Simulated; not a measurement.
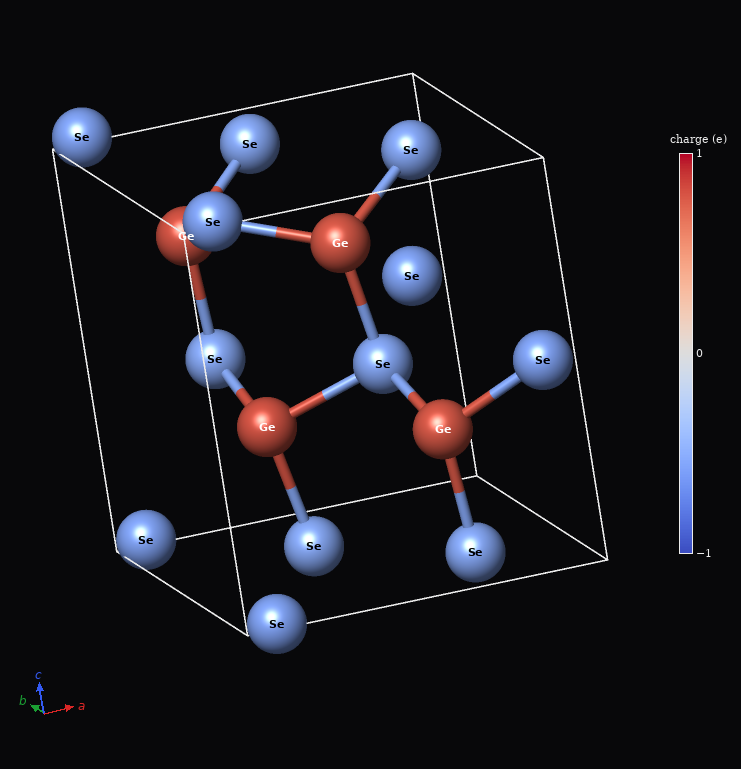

Ball-and-stick representation of a periodic structure, projected slightly off an axis. The outline marks the simulation cell. The atoms of this Ge2Se3 cell are coloured by their Bader charge.

Method used: DFT, PAW plane waves, PBE. It ran with a kinetic-energy cutoff of 420 eV, 6×6×4 k-mesh, Fermi-Dirac smearing of 0.1 eV, no spin polarisation. The pressure of the cell is 13 GPa.

### Summarise the charge transfer.

Most positive: Ge; most negative: Se. Charges: about Ge +0.8 e; Se -0.5 e.

What is drawn is a generated cell, made by putting these elements into a known structure type (the compound may or may not exist in this form); it hasn't been relaxed. It was run through an electronic-structure code as a DFT input.

At this level of theory the cell isn't at rest (compressed, at 13 GPa and force components up to 1.4 eV/Å), so its distances can differ from those at equilibrium, the more so the softer the solid.

Time and hardware: the run behind this (10 atoms in its input) needed 3.2 min (wall time) on one thread (processor not recorded). The program was a development build.
